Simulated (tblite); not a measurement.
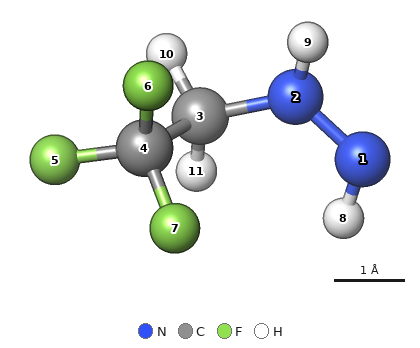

The structure (ball-and-stick view, seen at a tilt; atoms are numbered from 1 in the order of the input). Bond lengths as drawn: C–C 1.54 Å, C–F 1.33 to 1.34 Å, C–H 1.09 Å, C–N 1.44 Å, H–N 1.01 to 1.02 Å and N–N 1.33 Å.

Frequency calculation of C2H4F3N2

C2H4F3N2, multiplicity 2, computed with GFN2-xTB harmonic vibrations, gas phase (tblite 0.8.0).

Input file
```
{"job": {"kind": "ir", "xc": "GFN2-xTB", "basis": "xTB"}, "charge": 0, "multiplicity": 2}
N     -1.594522    -0.967990    -0.737238
N     -0.389950    -1.151305    -0.214969
C      0.716864    -0.240142    -0.335950
C      0.683108     0.882637     0.714219
F      1.769804     1.664346     0.626917
F      0.656609     0.388507     1.959440
F     -0.380941     1.677515     0.581412
H     -1.563062    -0.261246    -1.471355
H     -0.417065    -1.722806     0.621624
H      1.660985    -0.777701    -0.202264
H      0.698539     0.231580    -1.323754
```

The first line tells a small driver script what to run in tblite; the rest is the geometry in Å.

Launch command:
```bash
OMP_NUM_THREADS=1 python <driver script> task.json out
```

Output
```
mode    cm-1     km/mol
  1      52.9      4.08
  2      77.2      4.41
  3     181.8      2.85
  4     289.2      0.48
  5     340.6      4.29
  6     408.4     17.31
  7     450.4     17.64
  8     469.6      9.72
  9     500.9      5.84
 10     595.3     36.19
 11     648.3    176.15
 12     792.9     12.25
 13     917.0     17.36
 14    1012.4     25.63
 15    1062.6    246.11
 16    1077.6    226.02
 17    1148.7    183.80
 18    1178.5    105.53
 19    1240.0     65.01
 20    1282.9      4.19
 21    1372.2      7.86
 22    1402.4      5.38
 23    1411.2      8.66
 24    2955.8      6.15
 25    2969.1      4.46
 26    3320.0     25.19
 27    3373.5      2.17
ZPE 182.618  H(298)-E 204.735  G(298)-E 97.926 kJ/mol  S 358.24 J/(mol K)
```

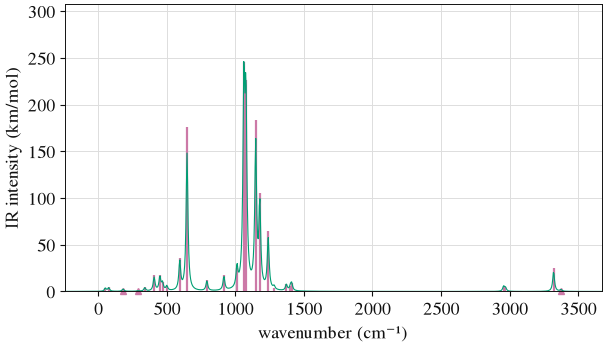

Harmonic infrared spectrum, unscaled: sticks (degenerate modes added up, dark ones marked on the axis) with a Lorentzian envelope of 16 cm⁻¹ full width, scaled to the tallest stick. 27 modes from 53 to 3374 cm⁻¹, none imaginary. The strongest line is at 1063 cm⁻¹ (246 km/mol).

Key numbers

```json
{"quantity": "outcome", "value": "converged"}
{"quantity": "total energy", "value": "−715.0452 eV"}
{"quantity": "zero-point energy", "value": "43.6470 kcal/mol"}
{"quantity": "hardware", "value": "1 CPU thread, shared host"}
{"quantity": "peak memory", "value": "0.31 GiB"}
```

The GFN2-xTB harmonic vibrations run behind this (11 atoms in its input) needed 0.19 s of wall time on one thread of Arm Neoverse V2. The machine was shared, so the time is rough.
